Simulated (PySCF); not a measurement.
# C₆N₄: reorganisation energies

What do calculations give for the reorganisation energies of C₆N₄ (`N#CC(C#N)=C(C#N)C#N`)?

Programs: PySCF 2.14.0, with routines of our own; each step states its level. All values are computed. Atoms count from 0.

### 1 The starting structure

10 atoms, charge 0, multiplicity 1; geometry from: GFN2-xTB.

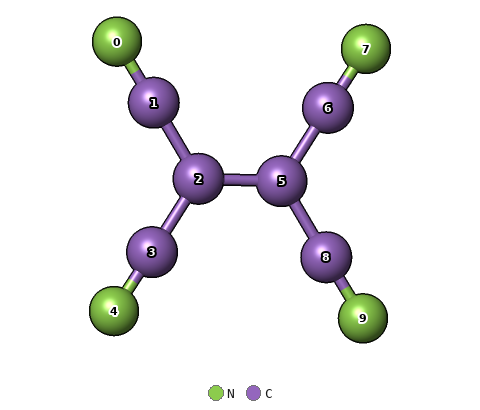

The starting geometry (nitrogen green, carbon purple).

### 2 Geometry optimisation at HF/def2-SVP

What the job is given:

```
{"job": {"xc": "HF", "basis": "def2-SVP", "grid": 1, "kind": "geom"}, "charge": 0, "multiplicity": 1}
N      1.929885    -2.230197    -0.429152
C      1.330705    -1.307577    -0.114681
C      0.598243    -0.161593     0.282587
C      1.179712     0.629643     1.304078
N      1.657945     1.261755     2.129193
C     -0.597033     0.161762    -0.286268
C     -1.178307    -0.628934    -1.308275
N     -1.655694    -1.260004    -2.134718
C     -1.328914     1.308438     0.110129
N     -1.927658     2.231362     0.424579
```

Started as:

```
> OMP_NUM_THREADS=1 python excited_run.py task.json out
```

The driver reads the jobs from task.json and runs them one after another.

Standard output:

```text
step   0  E = -444.55573286  max force = 0.045449
step   1  E = -444.55824975  max force = 0.008475
step   2  E = -444.55899003  max force = 0.010705
step   3  E = -444.55975364  max force = 0.003850
step   4  E = -444.55988380  max force = 0.001943
step   5  E = -444.55992515  max force = 0.001654
step   6  E = -444.55994191  max force = 0.000258
step   7  E = -444.55994205  max force = 0.000046
optimisation converged
```

It took 44 s on 1 thread of Arm Neoverse N1, shared host; peak memory 0.56 GiB.

Step by step:

```tsv
step	energy from step 0 (eV)	largest force component (eV/Å)
0	0.0000	2.3371
1	-0.0685	0.4358
2	-0.0886	0.5505
3	-0.1094	0.1980
4	-0.1130	0.0999
5	-0.1141	0.0851
6	-0.1145	0.0133
7	-0.1145	0.0024
```

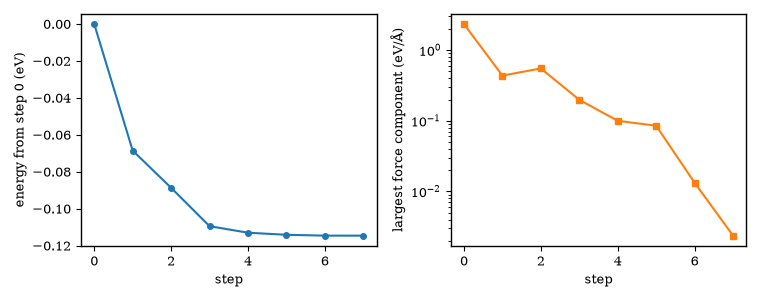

Energy and largest force along the relaxation.

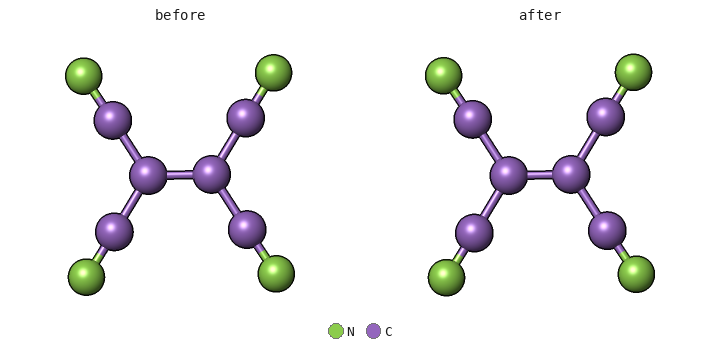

The geometry before (left) and after (right).

Distances of close pairs at the start and the end, largest changes first:

```tsv
bond	before (Å)	after (Å)	change (Å)
C2–C3	1.417	1.444	+0.027
C5–C6	1.417	1.444	+0.027
C1–C2	1.417	1.444	+0.027
C5–C8	1.417	1.444	+0.027
C2–C5	1.363	1.341	-0.022
C8–N9	1.144	1.132	-0.012
C6–N7	1.144	1.132	-0.012
N0–C1	1.144	1.132	-0.012
```

The next job starts from the end point, and lists it.

```tsv
at the end point	value
point group (found at 0.08 Å tolerance)	D2h
rotational constants (GHz, main isotopes)	1.494, 1.472, 0.742
dipole moment (D)	0.00
```

### 3 Relaxation after adding or removing an electron (C6N4+ (doublet)): UKS HF/def2-SVP

What the job is given:

```
{"job": {"kind": "ionopt", "ions": [1], "xc": "HF", "basis": "def2-SVP", "grid": 1}, "charge": 1, "multiplicity": 2}
N      1.931932    -2.238442    -0.432482
C      1.334581    -1.326556    -0.127240
C      0.589133    -0.158134     0.277564
C      1.179216     0.649577     1.318814
N      1.656061     1.271321     2.135881
C     -0.587281     0.159322    -0.282582
C     -1.177578    -0.648608    -1.323527
N     -1.654417    -1.270622    -2.140389
C     -1.332784     1.327578     0.122604
N     -1.930207     2.239347     0.428061
```

Method: UKS HF/def2-SVP geometry optimisation of the ion from the geometry of its parent, gas phase.

Standard output:

```text
step       E/Eh        max force   <S^2>
  0    -444.15432964   0.077960   1.1752
  1    -444.15956700   0.029842   1.3648
  2    -444.16023305   0.011414   1.3276
  3    -444.16191650   0.004633   1.3317
  4    -444.16231661   0.003802   1.3243
  5    -444.16262420   0.002118   1.3218
  6    -444.16272460   0.001932   1.3205
  7    -444.16276375   0.000963   1.3216
  8    -444.16277271   0.000185   1.3221
optimisation converged
```

Wall time 1.9 min (1 thread of Arm Neoverse N1, shared host); peak memory 0.57 GiB.

From this job:

```tsv
quantity	value
geometry moved (RMSD)	0.039 Å
⟨S²⟩	1.322
```

Bonds of the start that changed most:

```tsv
bond	start (Å)	end (Å)
C2–C5	1.341	1.420
C1–C2	1.444	1.412
C2–C3	1.444	1.412
C5–C6	1.444	1.412
C5–C8	1.444	1.412
N0–C1	1.132	1.149
```

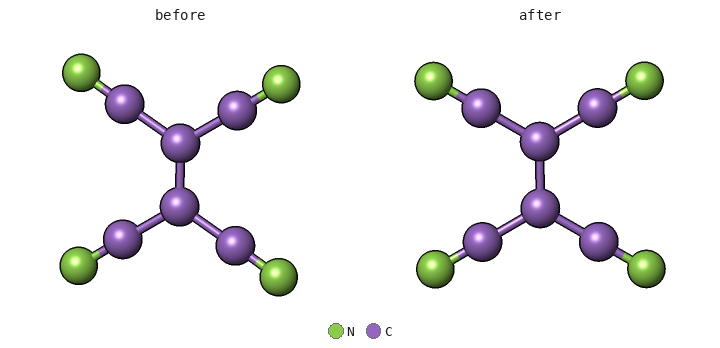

Before and after.

Mulliken spin populations:

```tsv
atom	value (e)
N0	0.68
C1	-0.61
C2	0.36
C3	-0.61
N4	0.67
C5	0.36
C6	-0.61
N7	0.68
C8	-0.61
N9	0.67
```

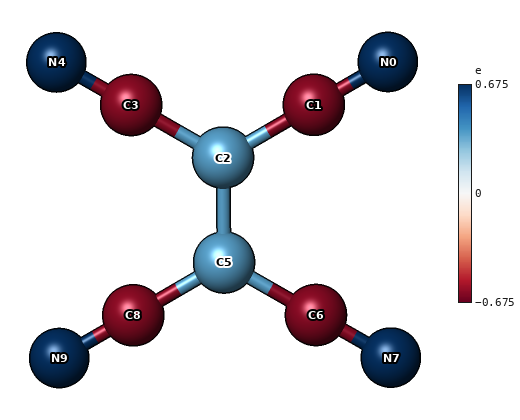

Mulliken spin populations, as colours on the atoms.

The fields below are evaluated on a grid from the run's orbitals.

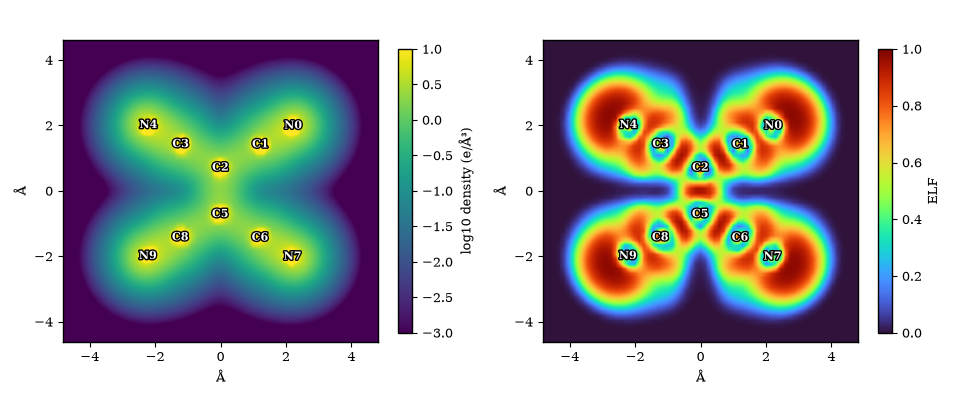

Density (left) and ELF (right) in a plane through or near 10 of the atoms.

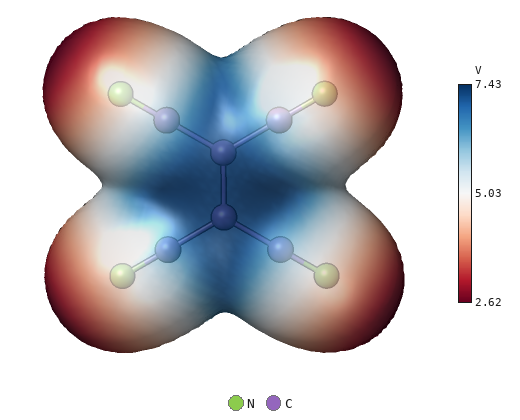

Electrostatic potential on the surface of density 0.002 e/bohr³; red is low, blue high. It runs from 2.62 V near N4 to 7.43 V near C5.

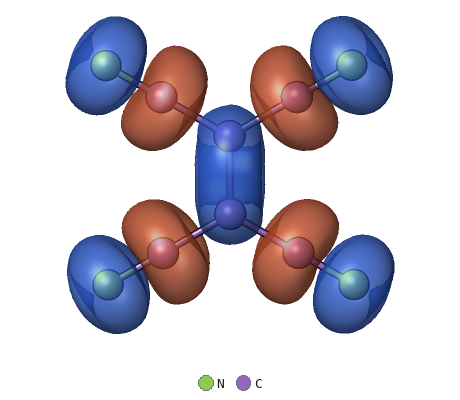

Spin density at ±0.04 e/Å³ (alpha excess blue, beta excess red).

### 4 Relaxation after adding or removing an electron (C6N4− (doublet)): UKS HF/def2-SVP

Settings changed since step 3:

```diff
@@ -1,2 +1,2 @@
-{"job": {"kind": "ionopt", "ions": [1], "xc": "HF", "basis": "def2-SVP", "grid": 1}, "charge": 1, "multiplicity": 2}
+{"job": {"kind": "ionopt", "ions": [-1], "xc": "HF", "basis": "def2-SVP", "grid": 1}, "charge": -1, "multiplicity": 2}
 N      1.931932    -2.238442    -0.432482
```

Level: UKS HF/def2-SVP geometry optimisation of the ion from the geometry of its parent, gas phase.

Standard output:

```text
step       E/Eh        max force   <S^2>
  0    -444.65656593   0.074708   0.8685
  1    -444.66210982   0.017483   0.9041
  2    -444.66346972   0.005948   0.8951
  3    -444.66365694   0.006722   0.8926
  4    -444.66392996   0.000980   0.8934
  5    -444.66393820   0.000179   0.8938
optimisation converged
```

It took 83 s on 1 thread of Arm Neoverse N1, shared host; peak memory 0.63 GiB.

In short:

```tsv
quantity	value
geometry moved (RMSD)	0.040 Å
⟨S²⟩	0.894
```

Bonds of the start that changed most:

```tsv
bond	start (Å)	end (Å)
C2–C5	1.341	1.429
C2–C3	1.444	1.422
C5–C6	1.444	1.422
C1–C2	1.444	1.422
C5–C8	1.444	1.422
N0–C1	1.132	1.143
```

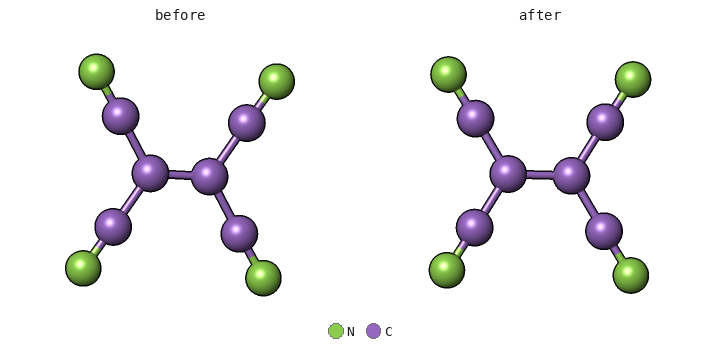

Before and after.

### 5 Reorganisation energies: UKS HF/def2-SVP

Settings changed since step 4:

```diff
@@ -1,2 +1,2 @@
-{"job": {"kind": "ionopt", "ions": [-1], "xc": "HF", "basis": "def2-SVP", "grid": 1}, "charge": -1, "multiplicity": 2}
+{"job": {"kind": "reorg", "ions": [1, -1], "xc": "HF", "basis": "def2-SVP", "grid": 1}, "charge": 0, "multiplicity": 1}
 N      1.931932    -2.238442    -0.432482
```

Level: UKS HF/def2-SVP four-point reorganisation energy, gas phase.

Standard output:

```text
final grid: 51560 points
cycle   1  E = -444.1317757754  dE =  2.729e+00  |g| = 1.200e+00  |ddm| = 4.313e+00
cycle   2  E = -444.1390450609  dE = -7.269e-03  |g| = 1.358e+00  |ddm| = 2.227e+00
cycle   3  E = -444.5537348761  dE = -4.147e-01  |g| = 1.106e-01  |ddm| = 1.388e+00
cycle   4  E = -444.5593696037  dE = -5.635e-03  |g| = 3.474e-02  |ddm| = 2.958e-01
cycle   5  E = -444.5599116625  dE = -5.421e-04  |g| = 7.853e-03  |ddm| = 1.107e-01
cycle   6  E = -444.5599399335  dE = -2.827e-05  |g| = 2.730e-03  |ddm| = 2.594e-02
cycle   7  E = -444.5599418576  dE = -1.924e-06  |g| = 6.168e-04  |ddm| = 5.492e-03
cycle   8  E = -444.5599420167  dE = -1.590e-07  |g| = 1.456e-04  |ddm| = 1.315e-03
cycle   9  E = -444.5599420410  dE = -2.437e-08  |g| = 7.110e-05  |ddm| = 4.227e-04
cycle  10  E = -444.5599420495  dE = -8.466e-09  |g| = 2.347e-05  |ddm| = 2.605e-04
cycle  11  E = -444.5599420503  dE = -7.606e-10  |g| = 9.230e-06  |ddm| = 7.827e-05
converged SCF energy = -444.5599420503

hole transfer: vertical 11.1079 eV, relaxation of the ion converged
  adiabatic 10.8075 eV, lambda(ion) 0.3003, lambda(parent) 0.3174, total 0.6177 eV

electron transfer: vertical 2.5595 eV, relaxation of the ion converged
  adiabatic 2.8299 eV, lambda(ion) 0.2704, lambda(parent) 0.2732, total 0.5437 eV
```

Run time: 3.7 s. Hardware: 1 thread of Arm Neoverse N1, shared host; peak memory 0.57 GiB.

### 6 What came out

| quantity | value |
| --- | --- |
| point group | D2h |
| rotational constants (main isotopes) | 1.49, 1.47, 0.74 GHz |
| geometry moved (RMSD) (step 3, UKS HF/def2-SVP) | 0.039 Å |
| geometry moved (RMSD) (step 4, UKS HF/def2-SVP) | 0.040 Å |
| hole reorganisation energy (step 5, UKS HF/def2-SVP) | 0.6177 eV |
| electron reorganisation energy (step 5, UKS HF/def2-SVP) | 0.5437 eV |

Over 7 steps the energy fell by 0.115 eV; of the close pairs, C2–C3 changed most, 1.417 to 1.444 Å. In steps 3, 4 the state is spin-contaminated. In step 3 (relaxation after adding or removing an electron), among the bonds C2–C5 changes most, from 1.341 to 1.420 Å. In step 4 (relaxation after adding or removing an electron), among the bonds C2–C5 changes most, from 1.341 to 1.429 Å. In step 5 the cation is spin-contaminated. In step 5 the anion is spin-contaminated.
